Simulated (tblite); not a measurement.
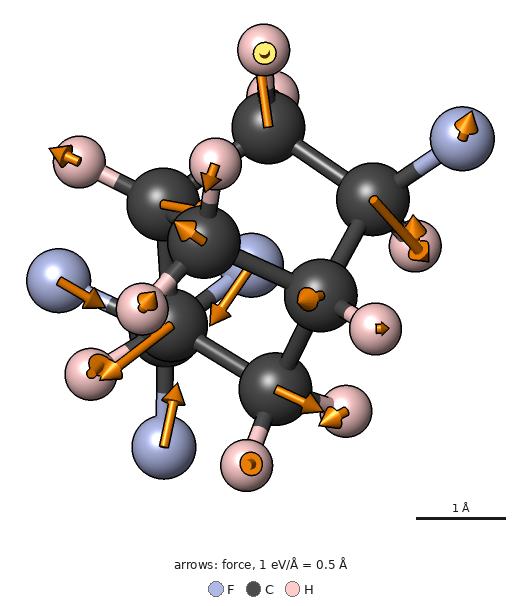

Starting geometry of C8H10F4 with the computed forces as orange arrows. A ball-and-stick model, seen from a free direction.

Level of theory: GFN2-xTB geometry optimisation, gas phase in tblite. 

Q: What follows when this structure is relaxed?

A: It isn't relaxed: the largest force vector, on a C atom, is 2.51 eV/Å. The final displacements have little in common with the starting forces (cosine between the two patterns 0.25). An F atom moves most after the best rigid fit: 0.46 Å. Largest moves by element: F 0.46 Å, H 0.40 Å, C 0.11 Å. Near-neighbour distances that change, for instance: C–C 1.470 → 1.518 Å, C–F 1.388 → 1.343 Å, C–C 1.496 → 1.538 Å, C–H 1.133 → 1.094 Å. Bond angles that change, for instance: C–C–H 105.8° → 113.4°, F–C–F 112.8° → 105.6°, C–C–H 104.0° → 111.0°. Groups turn about C–C by about 20°. Over 57 geometry steps the energy falls by 73.9 kJ/mol.

The GFN2-xTB geometry optimisation behind this (22 atoms in its input) needed 0.67 s of wall time on 2 threads of Intel Xeon Platinum 8259CL, with a peak memory of 0.18 GiB. The host was shared with other jobs, which can slow a run.
